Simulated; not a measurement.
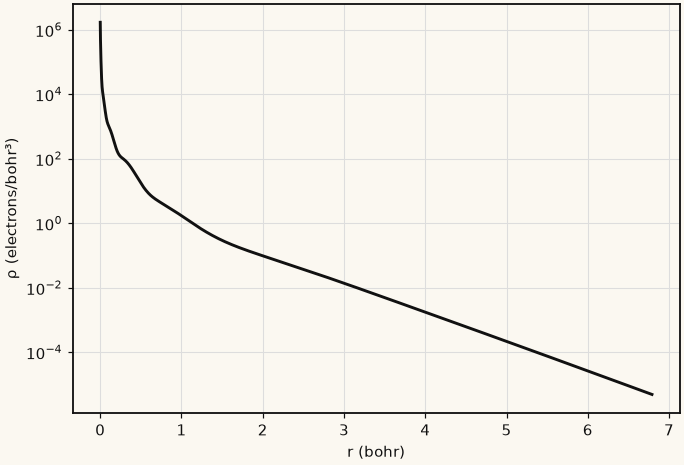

The radon ion Rn⁺; electrons: [Xe] 4f14 5d10 6s2 6p5 (open shells shared over both j by 2j + 1). All numbers are computed, not measured: Dirac Kohn-Sham, PBE, spin-unpolarised, spherical densities, finite nucleus (the in-house radial solver).

The plot shows the electron density ρ(r) on a logarithmic scale.

### Read the plot.

The density falls from 1.7×10⁶ electrons/bohr³ at the inner end (r = 0.00058 bohr) to 0.001 at r = 4.28 bohr, a common measure of the size of an atom or ion. The highest occupied orbital, 6p3/2 (⟨r⟩ = 2.44 bohr, −14.9 eV), is also the most diffuse and sets the fall-off far out: over the last part drawn ln ρ falls by 2.1 per bohr, against 2√(−2ε) = 2.1 for the pure exponential. The steps in the slope mark the shells; the radial density has its minima at 0.020, 0.082 and 0.23 bohr.

The run behind this took 0.19 s (wall time) on one thread (processor not recorded).
